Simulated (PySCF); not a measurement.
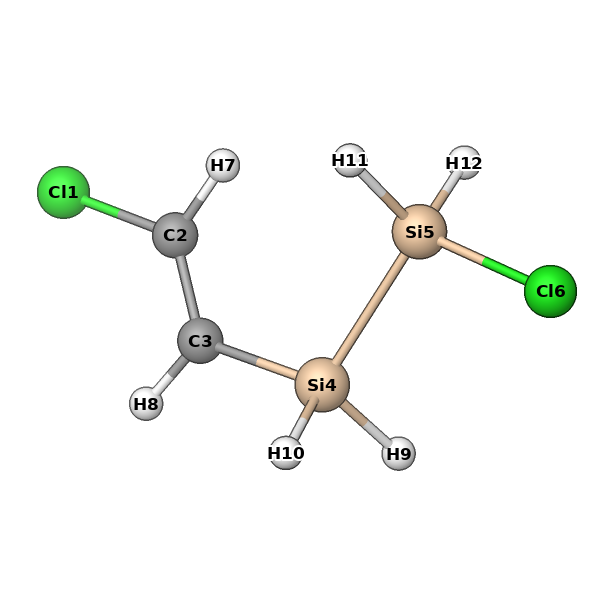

The computed structure is the end point of a PBE0-D3(BJ)/def2-SVP optimisation. No frequency run is at hand to confirm it as a minimum. Properties computed with B3LYP/cc-pVTZ indirect spin-spin coupling, non-relativistic, gas phase (PySCF 2.14.0). Isotopes: 13C, 1H, 29Si.

Give the spin–spin coupling constants of these pairs, with the number of bonds between them: C3/Si4, Si4/Si5, Si4/H10, Si5/H12, Si5/H11, Si4/H11, Si4/H8, Si4/H12, Si5/H10, C2/Si5.

```csv
pair,bonds apart,J (Hz)
"C3, Si4",1,−54.3
"Si4, Si5",1,74.8
"Si4, H10",1,−158.1
"Si5, H12",1,−169.6
"Si5, H11",1,−169.8
"Si4, H11",2,−11.9
"Si4, H8",2,−4.7
"Si4, H12",2,−11.9
"Si5, H10",2,−7.2
"C2, Si5",3,−4.7
```

Cost: the B3LYP/cc-pVTZ indirect spin-spin coupling run behind this (12 atoms in its input) needed 2.8 min (wall time) on one thread of Arm Neoverse V1, with a peak memory of 1 GiB. The host was shared with other jobs, which can slow a run.
